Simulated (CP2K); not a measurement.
# CH5InS (InH2(SMe)): a chain of runs, part 2 of 3

CP2K 2026.2. Earlier steps stand in the parts before.

## Step 5: A geometry optimisation at PM3 (held atoms (8, 5), held value 1.1407 angstrom, restraint k 0.5 a.u.) (run 4)

File run.inp:

```
&GLOBAL
    PROJECT run
    RUN_TYPE GEO_OPT
    PRINT_LEVEL LOW
&END

&FORCE_EVAL
    METHOD Quickstep
    &DFT
        &QS
            METHOD PM3
            EPS_DEFAULT 1.0E-10
            &SE
                &COULOMB
                    CUTOFF [angstrom] 50
                    RC_RANGE [angstrom] 0
                &END
                &EXCHANGE
                    CUTOFF [angstrom] 50
                    RC_RANGE [angstrom] 0
                &END
            &END
        &END
        # no periodic images
        &POISSON
            PERIODIC NONE
            POISSON_SOLVER ANALYTIC
        &END
        # SCF settings
        &SCF
            SCF_GUESS ATOMIC
            EPS_SCF 1.0E-06
            MAX_SCF 150
            ADDED_MOS 8
            &DIAGONALIZATION
                ALGORITHM STANDARD
            &END
            &MIXING
                METHOD DIRECT_P_MIXING
                ALPHA 0.4
            &END
        &END
        # extra output
        &PRINT
            &MOMENTS
                PERIODIC F
                REFERENCE COM
                MAX_MOMENT 1
            &END
            &MULLIKEN OFF
            &END
            &HIRSHFELD OFF
            &END
        &END
    &END
    # structure
    &SUBSYS
        &CELL
            ABC 13.2 14.8 13.4
            PERIODIC NONE
        &END
        &COORD
            In     0.596147     1.435046    -0.937142
            H      1.803377     0.228446    -1.270402
            H      0.776877     3.044616    -1.557942
            S     -1.235993     0.619526     0.412918
            C     -0.596823    -1.074844     0.690238
            H      0.286527    -1.259584     0.070458
            H     -1.386643    -1.772794     0.429758
            H     -0.331770    -1.184040     1.794330
        &END
        &TOPOLOGY
            &CENTER_COORDINATES
            &END
        &END
        &COLVAR
            &DISTANCE
                ATOMS 8 5
            &END
        &END
    &END
&END

# ionic moves
&MOTION
    &GEO_OPT
        OPTIMIZER LBFGS
        MAX_ITER 100
        MAX_FORCE 0.001
        RMS_FORCE 6.7E-04
    &END
    &CONSTRAINT
        &COLLECTIVE
            COLVAR 1
            INTERMOLECULAR T
            TARGET [angstrom] 1.1407
            &RESTRAINT
                K 0.5
            &END
        &END
    &END
    &PRINT
        &TRAJECTORY
            &EACH
                GEO_OPT 1
            &END
        &END
        &FORCES ON
            &EACH
                GEO_OPT 1
            &END
        &END
        &RESTART OFF
        &END
        &RESTART_HISTORY OFF
        &END
    &END
&END
```

Command:

```sh
$ OMP_NUM_THREADS=1 cp2k.psmp -i run.inp > run.out 2>&1
```

The program printed:

```text
CP2K| version string:                                       CP2K version 2026.2
 CP2K| Input file name                                                   run.inp

 GLOBAL| Basis set file name                                           BASIS_SET
 GLOBAL| Potential file name                                           POTENTIAL
 GLOBAL| Coordinate file name                                      __STD_INPUT__
 GLOBAL| Method name                                                        CP2K
 GLOBAL| Project name                                                        run
 GLOBAL| Run type                                                        GEO_OPT
 GLOBAL| FFT library                                                       FFTW3
 GLOBAL| Diagonalization library                                       ScaLAPACK
 GLOBAL| Global print level                                                  LOW
 GLOBAL| Total number of message passing processes                             1
 GLOBAL| Number of threads for this process                                    1
 GLOBAL| CPU model name                          Intel(R) Xeon(R) Platinum 8488C

          ----------------------------------------------------------------------
 COLVARS| COLVAR INPUT INDEX:        1
 COLVARS| BOND          >>> ATOMS:                                     8       5
          ----------------------------------------------------------------------
 RESTRAINT| Active restraint on COLLECTIVE section Nr.     1. K [a.u.]= 0.500000

 GENERATE|  Preliminary Number of Bonds generated:                             0
 GENERATE|  Achieved consistency in connectivity generation.

                                   2008 - 2015

 SEMIEMPIRICAL|                             Coulomb Integral cutoff/taper values
 SEMIEMPIRICAL| Cutoff [a.u.]                                             94.486
 SEMIEMPIRICAL| Taper  [a.u.]                                             94.486
 SEMIEMPIRICAL| Range  [a.u.]                                              0.000

 SEMIEMPIRICAL|                            Exchange Integral cutoff/taper values
 SEMIEMPIRICAL| Cutoff [a.u.]                                             94.486
 SEMIEMPIRICAL| Taper  [a.u.]                                             94.486
 SEMIEMPIRICAL| Range  [a.u.]                                              0.000

 TOTAL NUMBERS AND MAXIMUM NUMBERS

  Total number of            - Atomic kinds:                                   4
                             - Atoms:                                          8
                             - Shell sets:                                    11
                             - Shells:                                        11
                             - Primitive Cartesian functions:                 66
                             - Cartesian basis functions:                     17
                             - Spherical basis functions:                     17

  Maximum angular momentum of the orbital basis functions:                     1

 SCF PARAMETERS         Density guess:                                    ATOMIC
                        --------------------------------------------------------
                        max_scf:                                             150
                        max_scf_history:                                       0
                        max_diis:                                              4
                        --------------------------------------------------------
                        eps_scf:                                        1.00E-06
                        eps_scf_history:                                0.00E+00
                        eps_diis:                                       1.00E-01
                        eps_eigval:                                     1.00E-05
                        --------------------------------------------------------
                        level_shift [a.u.]:                             0.000000
                        added MOs                                         8    0
                        --------------------------------------------------------
                        Mixing method:                           DIRECT_P_MIXING
                        --------------------------------------------------------
                        No outer SCF

 *******************************************************************************
 ***                     STARTING GEOMETRY OPTIMIZATION                      ***
 ***                                 L-BFGS                                  ***
 *******************************************************************************

 L-BFGS| RUNNING THE L-BFGS-B CODE
 L-BFGS| Machine precision = 2.220D-16

 L-BFGS| N =           24    M =            5
 L-BFGS| This problem is unconstrained.

 L-BFGS| At X0         0 variables are exactly at the bounds

 --------------------------
 OPTIMIZATION STEP:      1
 --------------------------

 Extrapolation method: initial_guess

 Number of electrons:                                                         18
 Number of occupied orbitals:                                                  9
 Number of molecular orbitals:                                                17

 Number of orbital functions:                                                 17
 Number of independent orbital functions:                                     17

 SCF WAVEFUNCTION OPTIMIZATION

[... 26 lines left out ...]
  Total energy [eV]:                                         -435.40753332909372
[... 24 lines left out ...]
  Step     Update method      Time    Convergence         Total energy    Change
[... 31 lines left out ...]
 SE_DIPOLE| Moment [Debye]          0.98380476       2.45054129      -1.03808759
[... 44 lines left out ...]
 SE_DIPOLE| Dipole type                                             non-periodic
[... 18 lines left out ...]
 OPT| Maximum step size is converged                                          NO
[... 11 lines left out ...]
 OPT| RMS gradient is converged                                               NO
[... 43 lines left out ...]
 SE_DIPOLE| Moment [a.u.]           0.09073261       0.88561776      -0.38452526
[... 20 lines left out ...]
 OPT| Convergence limit for RMS step size                           0.0015000000
[... 27 lines left out ...]
  Step     Update method      Time    Convergence         Total energy    Change
[... 27 lines left out ...]
 SE_DIPOLE| Moment [Debye]          0.40395676       2.28058773      -1.08369273
[... 20 lines left out ...]
 OPT| RMS step size is converged                                              NO
[... 41 lines left out ...]
  *** SCF run converged in    12 steps ***
[... 14 lines left out ...]
 SE_DIPOLE| Derivative [a.u.]       0.00000000       0.00000000       0.00000000
[... 22 lines left out ...]
 OPT| Convergence limit for maximum gradient                        0.0010000000
[... 44 lines left out ...]
  Total energy [eV]:                                         -435.53514479805614
[... 16 lines left out ...]
 OPT| Total energy [hartree]                                      -16.0054483635
[... 14 lines left out ...]
 OPT| Maximum gradient is converged                                           NO
[... 44 lines left out ...]
  Heat of formation [kcal/mol]:                                13.54412783730883
[... 19 lines left out ...]
 OPT| Convergence limit for maximum step size                       0.0030000000
[... 11 lines left out ...]
 OPT| Convergence limit for RMS gradient                            0.0006700000
[... 44 lines left out ...]
 SE_DIPOLE| Dipole type                                             non-periodic
[... 18 lines left out ...]
 OPT| Maximum step size is converged                                          NO
[... 11 lines left out ...]
 OPT| RMS gradient is converged                                               NO
[... 44 lines left out ...]
 SE_DIPOLE| Moment [a.u.]           0.24138222       0.96302740      -0.49849793
[... 20 lines left out ...]
 OPT| Convergence limit for RMS step size                           0.0015000000
[... 27 lines left out ...]
  Step     Update method      Time    Convergence         Total energy    Change
[... 26 lines left out ...]
 SE_DIPOLE| Moment [Debye]          0.62255214       2.45017785      -1.27346166
[... 20 lines left out ...]
 OPT| RMS step size is converged                                              NO
[... 39 lines left out ...]
  *** SCF run converged in    10 steps ***
[... 14 lines left out ...]
 SE_DIPOLE| Derivative [a.u.]       0.00000000       0.00000000       0.00000000
[... 22 lines left out ...]
 OPT| Convergence limit for maximum gradient                        0.0010000000
[... 43 lines left out ...]
  Total energy [eV]:                                         -435.54781566816371
[... 16 lines left out ...]
 OPT| Total energy [hartree]                                      -16.0059332421
[... 14 lines left out ...]
 OPT| Maximum gradient is converged                                           NO
[... 44 lines left out ...]
  Heat of formation [kcal/mol]:                                13.33128787223121
[... 19 lines left out ...]
 OPT| Convergence limit for maximum step size                       0.0030000000
[... 11 lines left out ...]
 OPT| Convergence limit for RMS gradient                            0.0006700000
[... 43 lines left out ...]
 SE_DIPOLE| Dipole type                                             non-periodic
[... 18 lines left out ...]
 OPT| Maximum step size is converged                                          NO
[... 11 lines left out ...]
 OPT| RMS gradient is converged                                              YES
[... 44 lines left out ...]
 SE_DIPOLE| Moment [a.u.]           0.24129810       0.95890726      -0.49584932
[... 20 lines left out ...]
 OPT| Convergence limit for RMS step size                           0.0015000000
[... 27 lines left out ...]
  Step     Update method      Time    Convergence         Total energy    Change
[... 11 lines left out ...]
  *** SCF run converged in     9 steps ***

  Core-core repulsion energy [eV]:                            702.12540446132289
  Core Hamiltonian energy [eV]:                              -628.75476602917786
  Two-electron integral energy [eV]:                        -1017.84016471379516
  Electronic energy [eV]:                                   -1137.67484838607538

  Total energy [eV]:                                         -435.54944392475255

  Atomic reference energy [eV]:                               436.12707572667665
  Heat of formation [kcal/mol]:                                13.32050685287834

 SE_DIPOLE| Dipole type                                             non-periodic
 SE_DIPOLE| Moment [a.u.]           0.24216586       0.95965740      -0.49636001
 SE_DIPOLE| Moment [Debye]          0.61552415       2.43920559      -1.26162119
 SE_DIPOLE| Derivative [a.u.]       0.00000000       0.00000000       0.00000000

 ENERGY| Total FORCE_EVAL ( QS ) energy [hartree]            -16.005984644700174

 L-BFGS| At iterate   15    f= -1.60060D+01    |proj g|=  8.87559D-04

 OPT| **************************************************************************
 OPT| Step number                                                             15
 OPT| Optimization method                                                  LBFGS
 OPT| Total energy [hartree]                                      -16.0059846447
 OPT| Effective energy change [hartree]                            -0.0000077571
 OPT| Decrease in energy                                                     YES
 OPT| Used time [s]                                                        0.017
 OPT|
 OPT| Maximum step size                                             0.0029710957
 OPT| Convergence limit for maximum step size                       0.0030000000
 OPT| Maximum step size is converged                                         YES
 OPT|
 OPT| RMS step size                                                 0.0011616392
 OPT| Convergence limit for RMS step size                           0.0015000000
 OPT| RMS step size is converged                                             YES
 OPT|
 OPT| Maximum gradient                                              0.0008875586
 OPT| Convergence limit for maximum gradient                        0.0010000000
 OPT| Maximum gradient is converged                                          YES
 OPT|
 OPT| RMS gradient                                                  0.0003702029
 OPT| Convergence limit for RMS gradient                            0.0006700000
 OPT| RMS gradient is converged                                              YES
 OPT| **************************************************************************
 OPT| Estimated peak process memory after this step [MiB]                    188

 *******************************************************************************
 ***                    GEOMETRY OPTIMIZATION COMPLETED                      ***
 *******************************************************************************

 write_final_structure: Optimization converged, writing XYZ file gladly:
  run-FINAL-1_15.xyz

 write_final_structure: Optimization converged, writing CIF file gladly:
  run-FINAL-1_15.cif

 write_final_structure: Done!

                    Reevaluating energy at the minimum

 Extrapolation method: ASPC

 Number of electrons:                                                         18
 Number of occupied orbitals:                                                  9
 Number of molecular orbitals:                                                17

 Number of orbital functions:                                                 17
 Number of independent orbital functions:                                     17

 SCF WAVEFUNCTION OPTIMIZATION

  Step     Update method      Time    Convergence         Total energy    Change
  ------------------------------------------------------------------------------
     1 P_Mix/Diag. 0.40E+00    0.0     0.00000067       -16.0061482437 -1.60E+01

  *** SCF run converged in     1 steps ***

  Core-core repulsion energy [eV]:                            702.12540446132289
  Core Hamiltonian energy [eV]:                              -628.75476030822654
  Two-electron integral energy [eV]:                        -1017.84017615567632
  Electronic energy [eV]:                                   -1137.67484838606447

  Total energy [eV]:                                         -435.54944392474181

  Atomic reference energy [eV]:                               436.12707572667665
  Heat of formation [kcal/mol]:                                13.32050685312580

 SE_DIPOLE| Dipole type                                             non-periodic
 SE_DIPOLE| Moment [a.u.]           0.24216591       0.95965735      -0.49635954
 SE_DIPOLE| Moment [Debye]          0.61552428       2.43920546      -1.26161998
 SE_DIPOLE| Derivative [a.u.]       0.00000000       0.00000000       0.00000000

 ENERGY| Total FORCE_EVAL ( QS ) energy [hartree]            -16.005984644700167

 MEMORY| Estimated peak process memory [MiB]                                 188

 -------------------------------------------------------------------------------
 -                                                                             -
 -                                T I M I N G                                  -
 -                                                                             -
 -------------------------------------------------------------------------------
 SUBROUTINE                       CALLS  ASD         SELF TIME        TOTAL TIME
                                MAXIMUM       AVERAGE  MAXIMUM  AVERAGE  MAXIMUM
 CP2K                                 1  1.0    0.004    0.004    0.515    0.515
 cp_geo_opt                           1  2.0    0.000    0.000    0.506    0.506
 geoopt_lbfgs                         1  3.0    0.000    0.000    0.506    0.506
 cp_opt_gopt_step                    15  4.0    0.003    0.003    0.501    0.501
 cp_eval_at                          18  4.9    0.003    0.003    0.499    0.499
 qs_forces                           17  6.0    0.002    0.002    0.491    0.491
 qs_energies                         18  6.9    0.001    0.001    0.462    0.462
 scf_env_do_scf                      18  7.9    0.001    0.001    0.413    0.413
 scf_env_do_scf_inner_loop          185  9.0    0.012    0.012    0.412    0.412
 qs_scf_new_mos                     185 10.0    0.003    0.003    0.300    0.300
 calculate_dm_sparse                202 11.0    0.001    0.001    0.192    0.192
 cp_dbcsr_plus_fm_fm_t              202 12.0    0.003    0.003    0.190    0.190
 dbcsr_multiply_generic             202 13.0    0.008    0.008    0.140    0.140
 rebuild_ks_matrix                  202 10.7    0.000    0.000    0.088    0.088
 build_se_fock_matrix               202 11.7    0.002    0.002    0.088    0.088
 -------------------------------------------------------------------------------

 -------------------------------------------------------------------------------
```

Run time: 1.4 s. Hardware: 1 thread of Intel Xeon Platinum 8488C (Sapphire Rapids), shared host; peak memory 0.19 GiB.

Steps, from the record of the run:

```tsv
step	energy from the first frame kept (eV)
1	0.0000
2	-0.0172
3	-0.0705
4	-0.0907
5	-0.1020
6	-0.1075
7	-0.1087
8	-0.1129
9	-0.1136
10	-0.1145
11	-0.1152
12	-0.1159
13	-0.1163
14	-0.1164
15	-0.1166
16	-0.1166
```

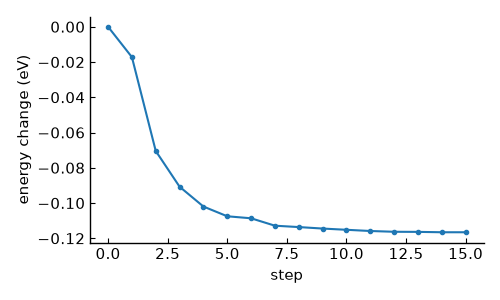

Energy along the run.

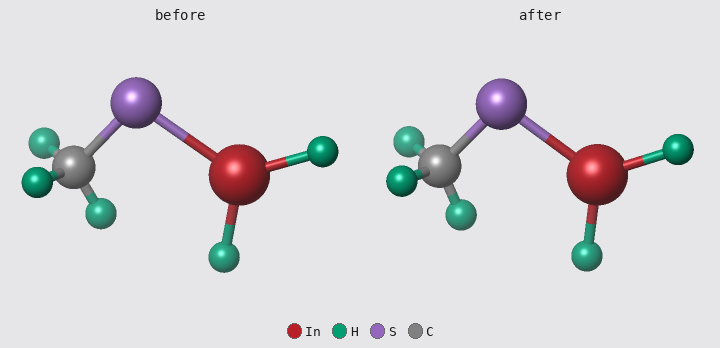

Before and after, at one scale.

After the run. Bond lengths: In1–S4 2.291 Å, S4–C5 1.795 Å, In1–H2 1.696 Å, In1–H3 1.696 Å, C5–H6 1.097 Å, C5–H7 1.098 Å, C5–H8 1.131 Å. Angles: In1–S4–C5 96.5°, H2–In1–S4 118.4°, H3–In1–S4 122.9°, S4–C5–H6 116.5°, S4–C5–H7 109.3°, S4–C5–H8 109.6°, H2–In1–H3 118.7°, H6–C5–H7 107.4°, H6–C5–H8 106.7°, H7–C5–H8 107.1°.

(Part 2 of 3 ends here.)
